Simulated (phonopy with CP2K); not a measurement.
# PtSe₂: zone-centre modes as displacements

A single layer of PtSe₂ with a hexagonal cell, 2.6 Å from its lowest to its highest nuclei, with a = 3.657 Å in the plane. The arrows show how the atoms move in two of the vibrations at the zone centre; half a period later all arrows turn round. Modes computed with LDA in CP2K and phonopy by finite displacements in a 1 × 1 × 1 supercell (9 × 9 × 1 k-points for the unit cell).

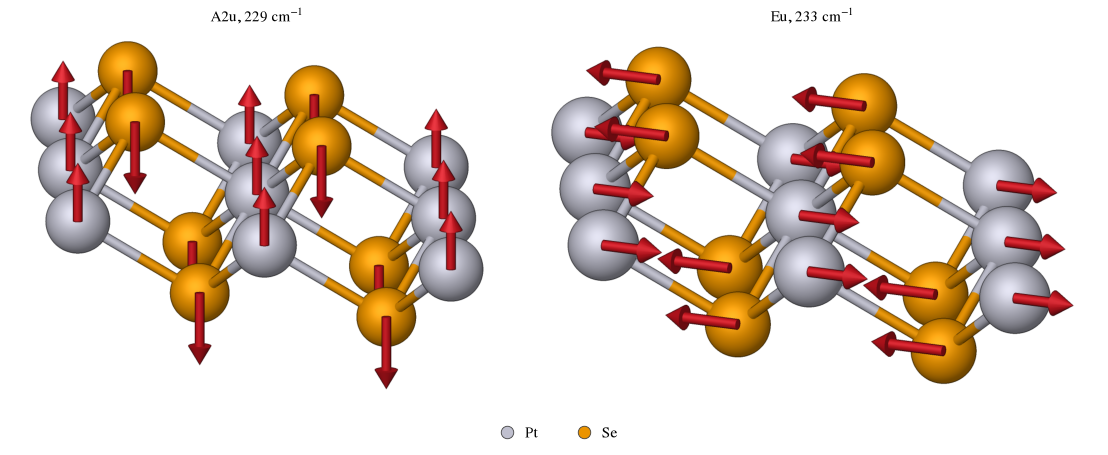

The A2u mode at 229 cm⁻¹: Se has 55 % of the kinetic energy. The Eu mode at 233 cm⁻¹ is twofold, so the motion can also point elsewhere; in it Se has 55 % of the kinetic energy.

Measured cost: 62 s on 2 threads of Arm Neoverse V1, shared host (CP2K, forces on displaced supercells, LDA, PtSe2, 3 atoms, k-mesh 9×9×1, basis DZVP-MOLOPT-SR-GTH, supercell 1×1×1).
